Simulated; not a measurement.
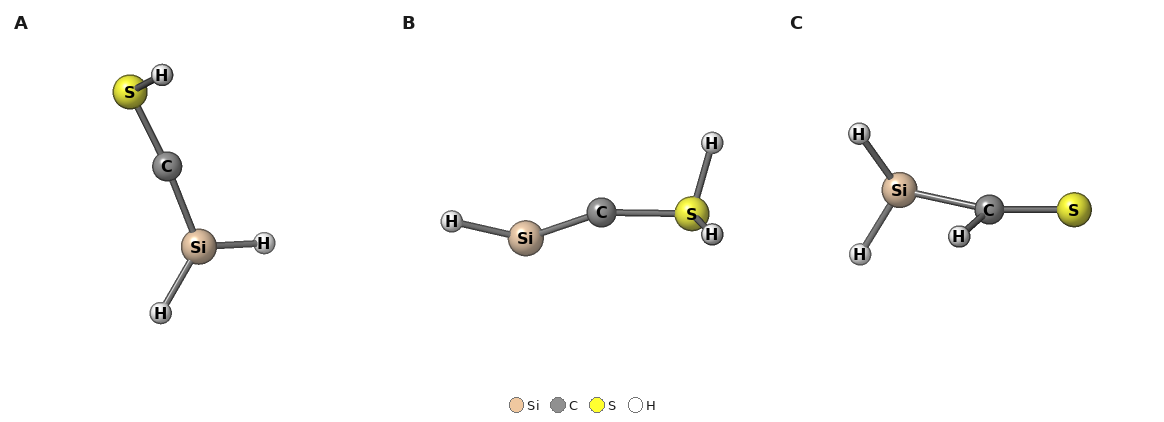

3 stationary structures of one formula. State: charge +1, singlet. Geometries: PBE-D4/def2-SVP. Electronic energies: PBE-D4/def2-SVP, without zero-point energy. No frequency run is at hand to confirm each as a minimum.

Which structure is the most stable?

C is lowest (Cs); A lies 0.118 eV above it, B lies 1.487 eV above it (Cs).

Timing: 3 timed runs behind this (inputs of 6 atoms) took 5.5 to 9 s of wall time each, on 2 threads of Arm Neoverse V2. The hosts were shared, so the times are rough. The program was a development build.
